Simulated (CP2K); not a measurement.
# One shape, several levels: [C3H7]− (SMILES [CH2-]CC)

Aim: a comparison of 3 runs (DFTB2-UFF, MNDOD, GFN1-xTB) of [C3H7]−. 

The results are computed with CP2K 2026.2.

4 further runs of the same task are left out: 3 that didn't finish, 1 set aside as unsound or not needed.

### 1 Starting point

The species is [C3H7]− (10 atoms), meant as a singlet with charge -1. As SMILES, `[CH2-]CC`. Geometry: relaxed at GFN2-xTB. This is one conformer, not always the lowest.

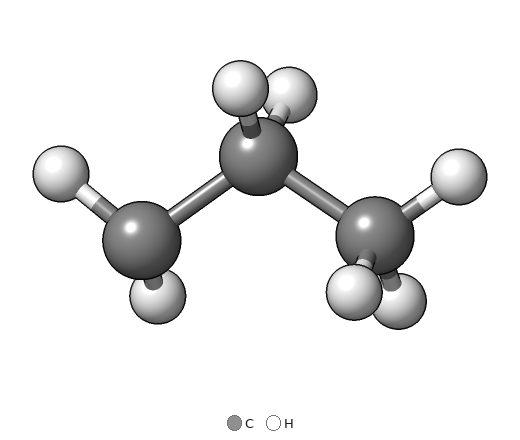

Viewed from a chosen angle; carbon grey, hydrogen white.

### 2 A single-point energy at DFTB2-UFF (run 1)

File job.inp:

```
&GLOBAL
  PROJECT job
  RUN_TYPE ENERGY
  PRINT_LEVEL MEDIUM
&END GLOBAL

&FORCE_EVAL
  METHOD QS
  &DFT
    CHARGE -1
    ! Quickstep
    &QS
      METHOD DFTB
      EPS_DEFAULT 1.0E-10
      &DFTB
        SELF_CONSISTENT T
        DISPERSION T
        &PARAMETER
          PARAM_FILE_PATH DFTB/scc
          PARAM_FILE_NAME scc_parameter
          UFF_FORCE_FIELD uff_table
        &END PARAMETER
      &END DFTB
    &END QS
    ! no periodic images
    &POISSON
      PERIODIC NONE
      POISSON_SOLVER ANALYTIC
    &END POISSON
    ! self-consistent field
    &SCF
      SCF_GUESS ATOMIC
      EPS_SCF 1.0E-07
      MAX_SCF 80
      ADDED_MOS 2
      &DIAGONALIZATION
        ALGORITHM STANDARD
      &END DIAGONALIZATION
      &MIXING
        METHOD BROYDEN_MIXING
        ALPHA 0.3
        NBUFFER 8
      &END MIXING
      &SMEAR ON
        METHOD FERMI_DIRAC
        ELECTRONIC_TEMPERATURE [K] 300
      &END SMEAR
    &END SCF
    &PRINT
      &MOMENTS
        PERIODIC F
        REFERENCE COM
        MAX_MOMENT 1
      &END MOMENTS
      &MO ON
        ENERGIES T
        OCCUPATION_NUMBERS T
        NDIGITS 6
        &EACH
          QS_SCF 0
        &END EACH
        ADD_LAST NUMERIC
      &END MO
      &HIRSHFELD OFF
      &END HIRSHFELD
    &END PRINT
  &END DFT
  &SUBSYS
    &CELL
      ABC 11.2 11.1 10.8
      PERIODIC NONE
    &END CELL
    &COORD
      UNIT bohr
      C     -2.4727066     0.8290795    -0.8105035
      C      0.3765846     0.8737716    -0.3770571
      C      1.1890913    -1.2595214     1.4016855
      H     -2.8723837    -0.8935759    -2.0349516
      H     -2.8936431     2.4620864    -2.1394723
      H      0.9028733     2.6864158     0.5165377
      H      1.6478412     0.7231604    -2.1004684
      H      3.2168430    -1.1954974     1.8379098
      H      0.1312226    -1.1387112     3.1637228
      H      0.7742964    -3.0872267     0.5426160
    &END COORD
    &TOPOLOGY
      &CENTER_COORDINATES
      &END CENTER_COORDINATES
    &END TOPOLOGY
  &END SUBSYS
&END FORCE_EVAL
```

The run is started by

```sh
OMP_NUM_THREADS=1 cp2k.psmp -i job.inp > job.out 2>&1
```

What it wrote:

```text
CP2K| version string:                                       CP2K version 2026.2
[...]
 GLOBAL| Method name                                                        CP2K
[...]
 GLOBAL| Run type                                                         ENERGY
[...]
                             - Atoms:                                         10
[...]
                             - Spherical basis functions:                     19
[...]
 Number of electrons:                                                         20
[...]
     1 NoMix/Diag. 0.30E+00    0.0     1.11903060        -5.7752716116 -5.78E+00
[...]
    33 NoMix/Diag. 0.30E+00    0.0     0.00000009        -7.6784454916 -5.33E-15
  *** SCF run converged in    33 steps ***
[...]
  Fermi energy:                                                 0.46359998440081
[...]
 TB_DIPOLE| Moment [Debye]          3.67546514      -1.38489332       1.89625913
 TB_DIPOLE| Derivative [a.u.]       0.00000000       0.00000000       0.00000000
[...]
 ENERGY| Total FORCE_EVAL ( QS ) energy [hartree]             -7.678445491566679
[...]
```

Run time: 1.2 s. Hardware: 1 thread of AMD EPYC 7R43 (Zen 3), shared host; peak memory 0.18 GiB.

### 3 Energy and forces at MNDOD (run 2)

File molecule.xyz:

```xyz
10

C     -1.308500     0.438730    -0.428900
C      0.199280     0.462380    -0.199530
C      0.629240    -0.666510     0.741740
H     -1.520000    -0.472860    -1.076850
H     -1.531250     1.302880    -1.132160
H      0.477780     1.421590     0.273340
H      0.872000     0.382680    -1.111520
H      1.702280    -0.632630     0.972580
H      0.069440    -0.602580     1.674170
H      0.409740    -1.633690     0.287140
```

File gas.inp:

```
&GLOBAL
 PROJECT gas
 RUN_TYPE ENERGY_FORCE
 PRINT_LEVEL MEDIUM
&END GLOBAL
&FORCE_EVAL
 METHOD QUICKSTEP
 &DFT
  CHARGE -1
  MULTIPLICITY 1
  &QS
   METHOD MNDOD
   EPS_DEFAULT 1.0E-10
   &SE
    &COULOMB
     CUTOFF [angstrom] 50
     RC_RANGE [angstrom] 0
    &END COULOMB
    &EXCHANGE
     CUTOFF [angstrom] 50
     RC_RANGE [angstrom] 0
    &END EXCHANGE
   &END SE
  &END QS
  &POISSON
   PERIODIC NONE
   POISSON_SOLVER ANALYTIC
  &END POISSON
  &SCF
   SCF_GUESS ATOMIC
   EPS_SCF 1.0E-06
   MAX_SCF 80
   &DIAGONALIZATION
    ALGORITHM STANDARD
   &END DIAGONALIZATION
   &MIXING
    METHOD DIRECT_P_MIXING
    ALPHA 0.4
   &END MIXING
  &END SCF
  &PRINT
   &MOMENTS
    PERIODIC F
    REFERENCE COM
    MAX_MOMENT 1
   &END MOMENTS
   &MO ON
    ENERGIES T
    OCCUPATION_NUMBERS T
    NDIGITS 6
    &EACH
     QS_SCF 0
    &END EACH
    ADD_LAST NUMERIC
   &END MO
   &HIRSHFELD OFF
   &END HIRSHFELD
  &END PRINT
 &END DFT
 &SUBSYS
  &CELL
   ABC [angstrom] 19.2 19.1 18.8
   PERIODIC NONE
  &END CELL
  &TOPOLOGY
   COORD_FILE_NAME molecule.xyz
   COORD_FILE_FORMAT XYZ
   &CENTER_COORDINATES
   &END CENTER_COORDINATES
  &END TOPOLOGY
 &END SUBSYS
 &PRINT
  &FORCES ON
  &END FORCES
 &END PRINT
&END FORCE_EVAL
```

The run is started by

```sh
OMP_NUM_THREADS=1 cp2k.psmp -i gas.inp -o gas.out
```

What it wrote:

```text
CP2K| version string:                                       CP2K version 2026.2
[...]
 GLOBAL| Method name                                                        CP2K
[...]
 GLOBAL| Run type                                                   ENERGY_FORCE
[...]
                             - Atoms:                                         10
[...]
                             - Spherical basis functions:                     19
[...]
 Number of electrons:                                                         20
[...]
     1 P_Mix/Diag. 0.40E+00    0.0     0.82089468       -11.7785817122 -1.18E+01
[...]
    17 DIIS/Diag.  0.33E-06    0.0     0.00000042       -17.6877417150 -3.31E-12
  *** SCF run converged in    17 steps ***
  Core-core repulsion energy [eV]:                           1023.98825393785626
  Core Hamiltonian energy [eV]:                              -730.54439697599207
  Two-electron integral energy [eV]:                        -1549.50357265094431
  Electronic energy [eV]:                                   -1505.29618330146423
  Total energy [eV]:                                         -481.30792936360797
  Atomic reference energy [eV]:                               482.89271821952207
  Heat of formation [kcal/mol]:                                36.54610211080786
[...]
 SE_DIPOLE| Moment [Debye]         -4.61970394       1.58573032      -1.35173069
 SE_DIPOLE| Derivative [a.u.]       0.00000000       0.00000000       0.00000000
 ENERGY| Total FORCE_EVAL ( QS ) energy [hartree]            -17.687741715041582
[...]
```

Run time: 1.2 s. Hardware: 1 thread of AMD EPYC 7R43 (Zen 3), shared host; peak memory 0.18 GiB.

### 4 Energy and gradient at GFN1-xTB (run 3)

molecule.xyz is that of step 3.

File gas.inp:

```
&GLOBAL
    PROJECT gas
    RUN_TYPE ENERGY_FORCE
    PRINT_LEVEL MEDIUM
&END GLOBAL

&FORCE_EVAL
    METHOD QUICKSTEP
    &DFT
        CHARGE -1
        &QS
            METHOD XTB
            EPS_DEFAULT 1.0E-10
            &XTB
                GFN_TYPE 1
                CHECK_ATOMIC_CHARGES F
            &END XTB
        &END QS
        ! cluster boundary conditions
        &POISSON
            PERIODIC NONE
            POISSON_SOLVER ANALYTIC
        &END POISSON
        &SCF
            SCF_GUESS ATOMIC
            EPS_SCF 1.0E-06
            MAX_SCF 100
            ADDED_MOS 4
            &DIAGONALIZATION
                ALGORITHM STANDARD
            &END DIAGONALIZATION
            &MIXING
                METHOD DIRECT_P_MIXING
                ALPHA 0.4
            &END MIXING
            &SMEAR ON
                METHOD FERMI_DIRAC
                ELECTRONIC_TEMPERATURE [K] 300
            &END SMEAR
        &END SCF
        &PRINT
            &MOMENTS
                PERIODIC F
                REFERENCE COM
                MAX_MOMENT 1
            &END MOMENTS
            &MO ON
                ENERGIES T
                OCCUPATION_NUMBERS T
                NDIGITS 6
                &EACH
                    QS_SCF 0
                &END EACH
                ADD_LAST NUMERIC
            &END MO
            &HIRSHFELD OFF
            &END HIRSHFELD
        &END PRINT
    &END DFT
    &SUBSYS
        ! box in angstrom
        &CELL
            ABC 11.2 11.1 10.8
            PERIODIC NONE
        &END CELL
        &TOPOLOGY
            COORD_FILE_NAME molecule.xyz
            COORD_FILE_FORMAT XYZ
            &CENTER_COORDINATES
            &END CENTER_COORDINATES
        &END TOPOLOGY
    &END SUBSYS
    ! extra output
    &PRINT
        &FORCES ON
        &END FORCES
    &END PRINT
&END FORCE_EVAL
```

The run is started by

```sh
OMP_NUM_THREADS=1 cp2k.psmp -i gas.inp > gas.out 2>&1
```

What it wrote:

```text
CP2K| version string:                                       CP2K version 2026.2
[...]
 GLOBAL| Method name                                                        CP2K
[...]
 GLOBAL| Run type                                                   ENERGY_FORCE
[...]
                             - Atoms:                                         10
[...]
                             - Spherical basis functions:                     26
[...]
 Number of electrons:                                                         20
[...]
     1 P_Mix/Diag. 0.40E+00    0.0     0.15405824       -10.2138785541 -1.02E+01
[...]
    11 DIIS/Diag.  0.25E-06    0.0     0.00000016       -10.2358457617 -2.41E-12
  *** SCF run converged in    11 steps ***
[...]
  Fermi energy:                                                 0.03179422405574
[...]
 TB_DIPOLE| Moment [Debye]          3.26851171      -1.19282906       1.67538916
 TB_DIPOLE| Derivative [a.u.]       0.00000000       0.00000000       0.00000000
[...]
 ENERGY| Total FORCE_EVAL ( QS ) energy [hartree]            -10.235845761717211
[...]
```

Run time: 1.3 s. Hardware: 1 thread of AMD EPYC 7R43 (Zen 3), shared host; peak memory 0.19 GiB.

### 5 The series

| run | level | task | SCF convergence threshold | energy (Eh) | HOMO energy (eV) | LUMO energy (eV) | HOMO–LUMO gap (eV) | wall time |
| --- | --- | --- | --- | --- | --- | --- | --- | --- |
| 1 | DFTB2-UFF | energy | 1e-07 | -7.678445 | 3.76 | 13.51 | 9.75 | 1.2 s |
| 2 | MNDOD | gradient | 1e-06 | -17.687742 | -0.40 | – | – | 1.2 s |
| 3 | GFN1-xTB | gradient | 1e-06 | -10.235846 | -1.94 | 1.76 | 3.70 | 1.3 s |

### 6 Results

| quantity | value |
| --- | --- |
| run 3: total energy | -10.23585 Eh |
| run 3: HOMO energy | -1.94 eV |
| run 3: LUMO energy | 1.76 eV |
| run 3: HOMO–LUMO gap | 3.70 eV |
| run 3: dispersion energy | -5.98 kJ/mol |
| run 3: largest force on an atom | 1.362 eV/Å |

**Reading.** Force-field and semi-empirical energies have zeros of their own, so their totals don't compare. All runs together took 3.8 s, the longest 1.3 s.
